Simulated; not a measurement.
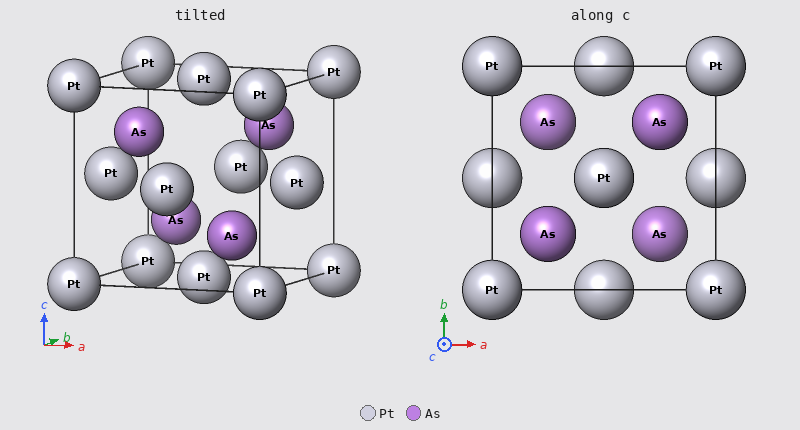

The structure above is drawn in spheres-only style and viewed slightly off an axis and along the c axis. The wireframe shows the conventional unit cell.

AsPt, zinc blende (sphalerite type), space group F-43m (No. 216), a = 5.626 Å, b = 5.626 Å, c = 5.626 Å, α = 90.00°, β = 90.00°, γ = 90.00°. The structure comes from a structure type filled with these elements by a generator (whether the compound takes this form wasn't checked). Earlier steps of the study, as a rule a relaxation of our own, may have changed the cell and positions, so they can lie some per cent off the listed ones. It was the input of a calculation with the program.

This one geometry was computed with an electronic-structure code (DFT, plane waves, PAW) at five levels of theory: LDA, r2SCAN, PBEsol, PBE and PBE with spin-orbit coupling.

**Which level gives the highest pressure at this volume, and what does that say about its equilibrium volume?**

Highest: PBE (0.0 GPa) and PBE with spin-orbit coupling (-0.3 GPa), which points to the largest equilibrium volume. Lowest, with the smallest volume: LDA (-7.1 GPa). Levels within 0.5 GPa of each other can't be told apart.

**How does the band gap change with the level of theory?**

All levels give a metal.

**Collect the results in a table.**

| level | cutoff (eV) | k-mesh of the run's cell | gap (eV) | pressure (GPa) |
| --- | --- | --- | --- | --- |
| LDA | 420 | 12×12×12 | metal | -7.1 |
| r2SCAN | 500 | 12×12×12 | metal | -3.5 |
| PBEsol | 420 | 12×12×12 | metal | -4.6 |
| PBE | 420 | 12×12×12 | metal | 0.0 |
| PBE with spin-orbit coupling | 420 | 12×12×12 | metal | -0.3 |

Gaps are taken on the k-mesh, the band path or extra points of each run.

Wall time of the runs with 2 atoms in the input: LDA single point, 3.7 s; PBEsol single point, 3.8 s; r2SCAN single point, 8.2 s; PBE single point with spin-orbit coupling, 24 s; PBE single point, 26 s. They ran on 2 threads of Arm Neoverse V2. Launch command: `dft run input.yaml --threads 2 --pin off --max-ram 2662MiB --backend cpu --events-out ev --progress --plain --runs-dir out`. Each time covers all that its run computed. The hosts were shared, and the program was a development build.
